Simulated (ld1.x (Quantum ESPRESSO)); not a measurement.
Pseudopotential generation for Sm

- system: samarium (Sm, Z = 62), core [Kr] 4d10, reference valence 4f6 5s2 5p6 5d0 6s2 6p0, valence charge 16.
- method: RRKJ potential, LDA (PZ), scalar-relativistic, made with ld1.x (Quantum ESPRESSO) 7.5

## Outcome

- outcome: ended with an error
- hardware: 1 CPU thread, shared host
- wall time: 0.76 s

## What went wrong

The generator stopped with the message “run_pseudo: Errors in PS-KS equation”. In words: the pseudo-atom solver did not find the valence states with the expected number of nodes, which is the usual sign of a ghost state.

## Input file
```
 &input
   title='Sm', zed=62., rel=1, dft='PZ', iswitch=3,
   config='[Xe] 4f6 5d0 6s2 6p0',
   nld=4, rlderiv=3.05, eminld=-5.0, emaxld=5.0, deld=0.02
 /
 &inputp
   pseudotype=2, tm=.false., rho0=0.001, lloc=1,
   nlcc=.true., rcore=0.85,
   file_pseudopw='Sm.UPF', file_wfcaegen='ae.wfc', file_wfcncgen='nc.wfc', file_beta='beta', file_chi='chi'
 /
4
5S  1  0   2.00   0.00  2.40  2.40  0.0
5D  3  2   0.00   0.00  2.45  2.45  0.0
4F  4  3   6.00   0.00  0.90  0.90  0.0
5P  2  1   6.00   0.00  2.80  2.80  0.0
 &test
   configts(1)='4f6 5s2 5p6 5d0 6s2 6p0'
 /
```

Launched with:
```bash
ld1.x < Sm.in > Sm.out
```

## Output
```
     Program LD1 v.7.5
     --------------------------- All-electron run ----------------------------

     Sm
     scalar relativistic calculation

     atomic number is 62.00
     dft =PZ   lsd =0 sic =0 latt =0  beta=0.20 tr2=1.0E-14
     Exchange-correlation= PZ
                           (   1   1   0   0   0   0   0)
     mesh =1259 r(mesh) =  99.27220 a.u. xmin = -7.00 dx = 0.01250
     1 Ry =  13.60569312 eV, c = 137.03599908

     n l     nl                  e(Ry)          e(Ha)          e(eV)
     1 0     1S 1( 2.00)     -3427.6044     -1713.8022    -46634.9338
     2 0     2S 1( 2.00)      -560.1830      -280.0915     -7621.6777
     2 1     2P 1( 6.00)      -499.9251      -249.9625     -6801.8271
     3 0     3S 1( 2.00)      -122.6945       -61.3473     -1669.3440
     3 1     3P 1( 6.00)      -103.8575       -51.9287     -1413.0527
     4 0     4S 1( 2.00)       -24.3429       -12.1714      -331.2015
     4 1     4P 1( 6.00)       -18.1484        -9.0742      -246.9221
     3 2     3D 1(10.00)       -78.2976       -39.1488     -1065.2929
     5 0     5S 1( 2.00)        -3.1888        -1.5944       -43.3860
     5 1     5P 1( 6.00)        -1.7139        -0.8569       -23.3186
     4 2     4D 1(10.00)        -9.4573        -4.7287      -128.6736
     4 3     4F 1( 6.00)        -0.1958        -0.0979        -2.6647
     5 2     5D 1( 0.00)        -0.1349        -0.0675        -1.8360
     6 0     6S 1( 2.00)        -0.2739        -0.1369        -3.7260
     6 1     6P 1( 0.00)        -0.0924        -0.0462        -1.2566

     final scf error:  5.2E-15 reached in  30 iterations

     Etot =  -20839.998457 Ry,  -10419.999229 Ha, -283542.623691 eV

     Ekin =   22272.868402 Ry,   11136.434201 Ha,  303037.812447 eV
     Encl =  -50748.723969 Ry,  -25374.361985 Ha, -690471.564708 eV
     Eh   =    8091.884938 Ry,    4045.942469 Ha,  110095.703259 eV
     Exc  =    -456.027828 Ry,    -228.013914 Ha,   -6204.574690 eV

     normalization and overlap integrals

     s(1S/1S) =  1.000000  <r> =   0.0228  <r2> =    0.0007  r(max) =   0.0144
     s(2S/2S) =  1.000000  <r> =   0.0971  <r2> =    0.0111  r(max) =   0.0819
     s(2P/2P) =  1.000000  <r> =   0.0855  <r2> =    0.0089  r(max) =   0.0662
     s(3S/3S) =  1.000000  <r> =   0.2552  <r2> =    0.0744  r(max) =   0.2341
     s(3P/3P) =  1.000000  <r> =   0.2535  <r2> =    0.0745  r(max) =   0.2283
     s(4S/4S) =  1.000000  <r> =   0.5794  <r2> =    0.3791  r(max) =   0.5408
     s(4P/4P) =  1.000000  <r> =   0.6136  <r2> =    0.4284  r(max) =   0.5615
     s(3D/3D) =  1.000000  <r> =   0.2311  <r2> =    0.0628  r(max) =   0.1869
     s(5S/5S) =  1.000000  <r> =   1.4086  <r2> =    2.2352  r(max) =   1.2654
     s(5P/5P) =  1.000000  <r> =   1.6631  <r2> =    3.1523  r(max) =   1.4339
     s(4D/4D) =  1.000000  <r> =   0.6710  <r2> =    0.5229  r(max) =   0.5903
     s(4F/4F) =  1.000001  <r> =   1.0181  <r2> =    1.4671  r(max) =   0.6129
     s(5D/5D) =  1.000000  <r> =   3.2911  <r2> =   13.5808  r(max) =   2.1932
     s(6S/6S) =  1.000000  <r> =   4.2594  <r2> =   20.6277  r(max) =   3.6160
     s(6P/6P) =  1.000000  <r> =   5.9537  <r2> =   40.7071  r(max) =   4.9425

     ------------------------ End of All-electron run ------------------------

     --------------------- Generating NC pseudopotential ---------------------

      Generating local pot.: lloc=1, matching radius rcloc =   2.8000

      Computing core charge for nlcc:

       r > 0.86 : true rho core
       r < 0.86 : rho core = a sin(br)/r    a=  37.78  b=   3.07

      Integrated core pseudo-charge :  16.19

      Wfc   5S  rcut= 2.394  Estimated cut-off energy=        9.75 Ry
      Using 4 Bessel functions for this wfc, rho(0) = 0.001
      This function has    0 nodes for 0 < r <    2.394

      Wfc   5D  rcut= 2.454  Estimated cut-off energy=       38.26 Ry
      This function has    0 nodes for 0 < r <    2.454

      Wfc   4F  rcut= 0.903  Estimated cut-off energy=      360.50 Ry
      This function has    0 nodes for 0 < r <    0.903

       Warning: n=2, l=0 expected 1 nodes, found 2
       Setting wfc to zero for this iteration
       (This warning will only be printed once per wavefunction)

     ------------------- End of pseudopotential generation -------------------

     --------------------------- All-electron run ----------------------------

     Sm
     scalar relativistic calculation

     atomic number is 62.00
     dft =PZ   lsd =0 sic =0 latt =0  beta=0.20 tr2=1.0E-14
     Exchange-correlation= PZ
                           (   1   1   0   0   0   0   0)
     mesh =1259 r(mesh) =  99.27220 a.u. xmin = -7.00 dx = 0.01250
     1 Ry =  13.60569312 eV, c = 137.03599908

     n l     nl                  e(Ry)          e(Ha)          e(eV)
     1 0     1S 1( 2.00)     -3427.6044     -1713.8022    -46634.9338
     2 0     2S 1( 2.00)      -560.1830      -280.0915     -7621.6777
     2 1     2P 1( 6.00)      -499.9251      -249.9625     -6801.8271
     3 0     3S 1( 2.00)      -122.6945       -61.3473     -1669.3440
     3 1     3P 1( 6.00)      -103.8575       -51.9287     -1413.0527
     4 0     4S 1( 2.00)       -24.3429       -12.1714      -331.2015
     4 1     4P 1( 6.00)       -18.1484        -9.0742      -246.9221
     3 2     3D 1(10.00)       -78.2976       -39.1488     -1065.2929
     5 0     5S 1( 2.00)        -3.1888        -1.5944       -43.3860
     5 1     5P 1( 6.00)        -1.7139        -0.8569       -23.3186
     4 2     4D 1(10.00)        -9.4573        -4.7287      -128.6736
     4 3     4F 1( 6.00)        -0.1958        -0.0979        -2.6647
     5 2     5D 1( 0.00)        -0.1349        -0.0675        -1.8360
     6 0     6S 1( 2.00)        -0.2739        -0.1369        -3.7260
     6 1     6P 1( 0.00)        -0.0924        -0.0462        -1.2566

     final scf error:  5.2E-15 reached in  30 iterations

     Etot =  -20839.998457 Ry,  -10419.999229 Ha, -283542.623691 eV

     Ekin =   22272.868402 Ry,   11136.434201 Ha,  303037.812447 eV
     Encl =  -50748.723969 Ry,  -25374.361985 Ha, -690471.564708 eV
     Eh   =    8091.884938 Ry,    4045.942469 Ha,  110095.703259 eV
     Exc  =    -456.027828 Ry,    -228.013914 Ha,   -6204.574690 eV

     normalization and overlap integrals

     s(1S/1S) =  1.000000  <r> =   0.0228  <r2> =    0.0007  r(max) =   0.0144
     s(2S/2S) =  1.000000  <r> =   0.0971  <r2> =    0.0111  r(max) =   0.0819
     s(2P/2P) =  1.000000  <r> =   0.0855  <r2> =    0.0089  r(max) =   0.0662
     s(3S/3S) =  1.000000  <r> =   0.2552  <r2> =    0.0744  r(max) =   0.2341
     s(3P/3P) =  1.000000  <r> =   0.2535  <r2> =    0.0745  r(max) =   0.2283
     s(4S/4S) =  1.000000  <r> =   0.5794  <r2> =    0.3791  r(max) =   0.5408
     s(4P/4P) =  1.000000  <r> =   0.6136  <r2> =    0.4284  r(max) =   0.5615
     s(3D/3D) =  1.000000  <r> =   0.2311  <r2> =    0.0628  r(max) =   0.1869
     s(5S/5S) =  1.000000  <r> =   1.4086  <r2> =    2.2352  r(max) =   1.2654
     s(5P/5P) =  1.000000  <r> =   1.6631  <r2> =    3.1523  r(max) =   1.4339
     s(4D/4D) =  1.000000  <r> =   0.6710  <r2> =    0.5229  r(max) =   0.5903
     s(4F/4F) =  1.000001  <r> =   1.0181  <r2> =    1.4671  r(max) =   0.6129
     s(5D/5D) =  1.000000  <r> =   3.2911  <r2> =   13.5808  r(max) =   2.1932
     s(6S/6S) =  1.000000  <r> =   4.2594  <r2> =   20.6277  r(max) =   3.6160
     s(6P/6P) =  1.000000  <r> =   5.9537  <r2> =   40.7071  r(max) =   4.9425

     ------------------------ End of All-electron run ------------------------

     Computing logarithmic derivative in   3.05456

       Warning: n=1, l=0 expected 0 nodes, found 2
       Setting wfc to zero for this iteration
       (This warning will only be printed once per wavefunction)

       Warning: n=4, l=3 expected 0 nodes, found 1
       Setting wfc to zero for this iteration
       (This warning will only be printed once per wavefunction)

       Warning: n=2, l=1 expected 0 nodes, found 1
       Setting wfc to zero for this iteration
       (This warning will only be printed once per wavefunction)

 %%%%%%%%%%%%%%%%%%%%%%%%%%%%%%%%%%%%%%%%%%%%%%%%%%%%%%%%%%%%%%%%%%%%%%%%%%%%%%
     Error in routine run_pseudo (1):
     Errors in PS-KS equation
 %%%%%%%%%%%%%%%%%%%%%%%%%%%%%%%%%%%%%%%%%%%%%%%%%%%%%%%%%%%%%%%%%%%%%%%%%%%%%%

     stopping ...
```

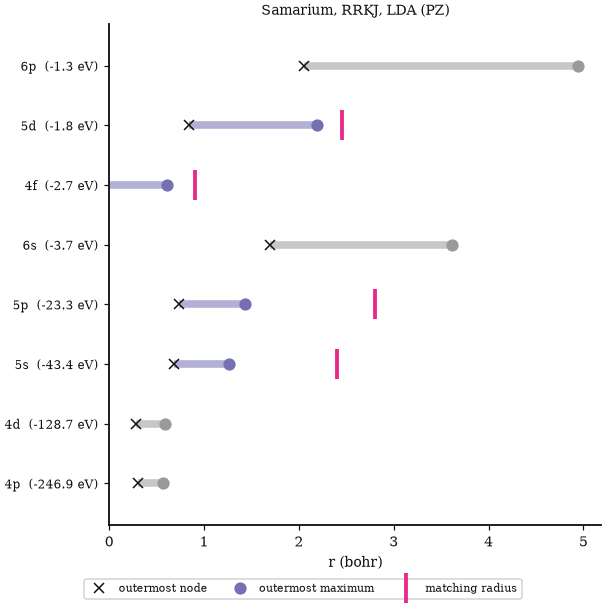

Outer shells of the all-electron reference atom: each bar runs from the outermost node (or the nucleus) to the outermost maximum of u(r); the tick is the radius chosen for the pseudo-wave. Shells without a tick have no pseudo-wave of their own. Levels, nodes and maxima are from ld1.x, scalar-relativistic.

- Radii against the shells: 5s: 2.40 bohr, outside the maximum; 5p: 2.80 bohr, outside the maximum; 4f: 0.90 bohr, outside the maximum; 5d: 2.45 bohr, outside the maximum.
